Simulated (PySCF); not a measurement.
# CH4AlS (SMILES [CH3][Al][SH]): levels of theory compared

We compute a comparison of 4 runs (UHF-D3(BJ)/aug-cc-pVTZ, UB97-K/STO-3G, USVWN-RPA/STO-6G) of CH4AlS. 

Program for the calculation: PySCF 2.14.0.

1 further run of the same task is left out (set aside as unsound or not needed).

## Step 1: The molecule

CH4AlS has 7 atoms, charge 0, and is taken as a doublet. As SMILES, `[CH3][Al][SH]`. The shape is that of a PBE0-D4/def2-TZVP optimisation. This is one conformer, not always the lowest.

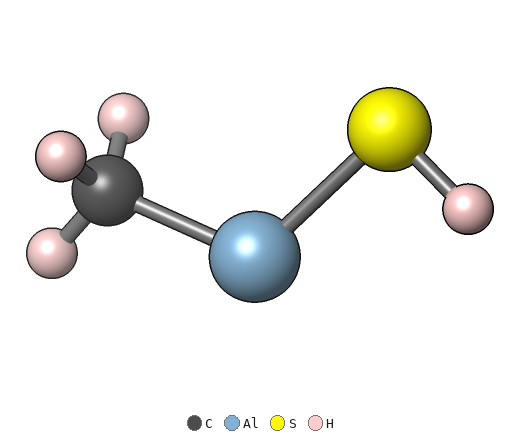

Viewed from a chosen angle; carbon dark grey, aluminium light blue, sulfur yellow, hydrogen pink.

## Step 2: Energy and gradient at UHF-D3(BJ)/aug-cc-pVTZ (density fitting) (run 1)

The input, input.py:

```python
import pyscf.grad
from pyscf import gto, scf
from pyscf import df

system = gto.M(
    atom='''
C     -1.011400     0.583000    -0.368800
Al     0.014000    -0.910400     0.391000
S      2.199200    -0.612300     0.442400
H     -2.033800     0.306500    -0.631500
H     -0.508000     0.962400    -1.263500
H     -1.056800     1.397900     0.361400
H      2.458000    -1.795100     1.023300
''',
    symmetry=True,
    verbose=4,
    spin=1,
    basis='aug-cc-pvtz',
    charge=0,
    max_memory=1860,
)

mf = scf.UHF(system)
mf = mf.density_fit(auxbasis=df.aug_etb(system, beta=2.0))
mf.max_cycle = 100
mf.disp = 'd3bj'
mf = mf.newton()
mf.kernel()

e_tot = mf.e_tot
print('E = %.10f Eh' % e_tot)
grad = mf.Gradients().kernel()
mf.analyze()
```

Command:

```console
$ OMP_NUM_THREADS=1 python input.py
```

Standard output:

```text
PySCF version 2.14.0

[... 109 lines left out ...]
Total Energy =                        -679.757945859858751
[... 1 line left out ...]
One-electron Energy =                -1178.332501844210583
[... 1 line left out ...]
Two-electron Coulomb Energy =          429.077722056155380
[... 2 lines left out ...]
Empirical Dispersion Energy =           -0.044277119059661
[... 3 lines left out ...]
MO #2   energy= -58.4945997672148  | -58.4900367866901  occ= 1 | 1
[... 2 lines left out ...]
MO #238 energy= 16.9044108254628   | 16.9070155454122   occ= 0 | 0
[... 266 lines left out ...]
Dipole moment(X, Y, Z, Debye): -1.45277, -0.65694,  0.17780
```

It took 3.6 min on 1 thread of Arm Neoverse V1, shared host; peak memory 0.78 GiB.

## Step 3: Energy and gradient at UB97-K/STO-3G (density fitting with aug-cc-pvtz-jkfit, SMD water) (run 2)

The input, input.py:

```python
import pyscf.grad
from pyscf import gto, dft, solvent
from pyscf.pbc.tools.pyscf_ase import PySCF, ase_atoms_to_pyscf
from ase import Atoms

atoms = Atoms(['C', 'Al', 'S', 'H', 'H', 'H', 'H'], positions=[
    [-1.011400, 0.583000, -0.368800],
    [0.014000, -0.910400, 0.391000],
    [2.199200, -0.612300, 0.442400],
    [-2.033800, 0.306500, -0.631500],
    [-0.508000, 0.962400, -1.263500],
    [-1.056800, 1.397900, 0.361400],
    [2.458000, -1.795100, 1.023300],
])

mol = gto.Mole()
mol.atom = ase_atoms_to_pyscf(atoms)
mol.spin = 1
mol.charge = 0
mol.max_memory = 1860
mol.basis = 'sto-3g'
mol.verbose = 0
mol.build()

mf = dft.UKS(mol, xc='b97-k')
mf = mf.density_fit(auxbasis='aug-cc-pvtz-jkfit')
mf = mf.SMD()
mf.with_solvent.solvent = 'water'
mf.damp = 0.6
mf.max_cycle = 100
mf.diis_start_cycle = 5
atoms.calc = PySCF(method=mf)

e_ev = atoms.get_potential_energy()
print('energy %.6f eV' % e_ev)
forces = atoms.get_forces()
print('forces (eV/A)')
print(forces.round(5))
print('dipole (e A)', atoms.get_dipole_moment().round(5))
```

Command:

```console
$ OMP_NUM_THREADS=1 python input.py
```

Standard output:

```text
energy -18315.468491 eV
forces (eV/A)
[[ 0.7851  -0.35114  0.32826]
 [ 0.53375 -0.08041  0.07296]
 [-0.96273  0.31151 -0.22651]
 [-0.11712  0.03477 -0.08445]
 [-0.15425  0.16396 -0.12447]
 [-0.10502  0.14166 -0.07041]
 [ 0.0146  -0.21701  0.10215]]
Dipole moment(X, Y, Z, Debye): -1.80715, -2.17570,  0.85660
dipole (e A) [-0.37624 -0.45297  0.17834]
```

It took 41 s on 1 thread of Arm Neoverse V1, shared host; peak memory 1.1 GiB.

Run 3 isn't shown in full; the table further down has it.

## Step 4: Energy and forces at USVWN-RPA/STO-6G (density fitting with def2-universal-jkfit, SS(V)PE chlorobenzene) (run 4)

The input, run.py:

```python
from pyscf import gto, dft, solvent

system = gto.Mole()
system.atom = [
    ('C', (-1.011400, 0.583000, -0.368800)),
    ('Al', (0.014000, -0.910400, 0.391000)),
    ('S', (2.199200, -0.612300, 0.442400)),
    ('H', (-2.033800, 0.306500, -0.631500)),
    ('H', (-0.508000, 0.962400, -1.263500)),
    ('H', (-1.056800, 1.397900, 0.361400)),
    ('H', (2.458000, -1.795100, 1.023300)),
]
system.charge = 0
system.basis = 'sto-6g'
system.max_memory = 1860
system.spin = 1
system.verbose = 4
system.build()

mf = dft.UKS(system, xc='lda,vwn_rpa')
mf = mf.density_fit(auxbasis='def2-universal-jkfit')
mf = mf.PCM()
mf.with_solvent.method = 'SS(V)PE'
mf.with_solvent.eps = 5.6968
mf.grids.level = 5
mf.damp = 0.4
mf.diis_start_cycle = 5
mf = mf.newton()
mf.kernel()

e_tot = mf.e_tot
print('E(%s) = %.9f' % ('SVWN-RPA', e_tot))
grad = mf.nuc_grad_method().kernel()
mf.analyze()
```

Command:

```console
$ OMP_NUM_THREADS=1 python run.py
```

Standard output:

```text
PySCF version 2.14.0

[... 53 lines left out ...]
WARN: PCM is an experimental feature. It is still in testing.
[... 39 lines left out ...]
Solvent Energy = -0.00420326615648509
[... 23 lines left out ...]
Total Energy =                        -676.539447632046517
[... 2 lines left out ...]
Two-electron Energy =                  385.456983629278909
[... 5 lines left out ...]
MO #1   energy= -87.5103542977031  | -87.509535564268   occ= 1 | 1
[... 3 lines left out ...]
MO #27  energy= 0.460280452504509  | 0.462572763079082  occ= 0 | 0
[... 55 lines left out ...]
Dipole moment(X, Y, Z, Debye): -1.38325, -1.95497,  0.80217
```

Run time: 23 s. Hardware: 1 thread of Arm Neoverse V1, shared host; peak memory 0.45 GiB.

## Step 5: Overview of the runs

| run | level | integral approximation | solver | energy (Eh) | dipole moment (D) | HOMO energy (eV) | LUMO energy (eV) | wall time |
| --- | --- | --- | --- | --- | --- | --- | --- | --- |
| 1 | UHF-D3(BJ)/aug-cc-pVTZ (density fitting) | etb | newton | -679.757946 | 1.60 | -8.15 | 0.31 | 3.6 min |
| 2 | UB97-K/STO-3G (density fitting with aug-cc-pvtz-jkfit, SMD water) | aug-cc-pvtz-jkfit | DIIS | -673.081058 | 2.96 | -1.18 | 3.54 | 41 s |
| 3 | USVWN-RPA/STO-6G (SS(V)PE chlorobenzene) | none | newton | -676.539348 | 2.53 | -0.34 | 0.98 | 17 s |
| 4 | USVWN-RPA/STO-6G (density fitting with def2-universal-jkfit, SS(V)PE chlorobenzene) | def2-universal-jkfit | newton | -676.539448 | 2.53 | -0.34 | 0.98 | 23 s |

## Step 6: Results

| quantity | value |
| --- | --- |
| run 4: total energy | -676.53945 Eh |
| run 4: dipole moment | 2.53 D |
| run 4: HOMO energy (highest over α and β) | -0.34 eV |
| run 4: LUMO energy (lowest over α and β) | 0.98 eV |
| run 4: solvent term in the energy | -11.0 kJ/mol |
| run 4: ⟨S²⟩ | 0.751 |
| run 4: largest force on an atom | 1.499 eV/Å |

The dipole moment (its size) runs from 1.60 D (UHF-D3(BJ)/aug-cc-pVTZ) to 2.96 D (UB97-K/STO-3G). The two ends differ in method and basis and solvent. Totals of different functionals can't be ranked against each other. In runs 2, 3, 4 the basis is minimal, so the values are rough. All runs together took 5 min, the longest 3.6 min.
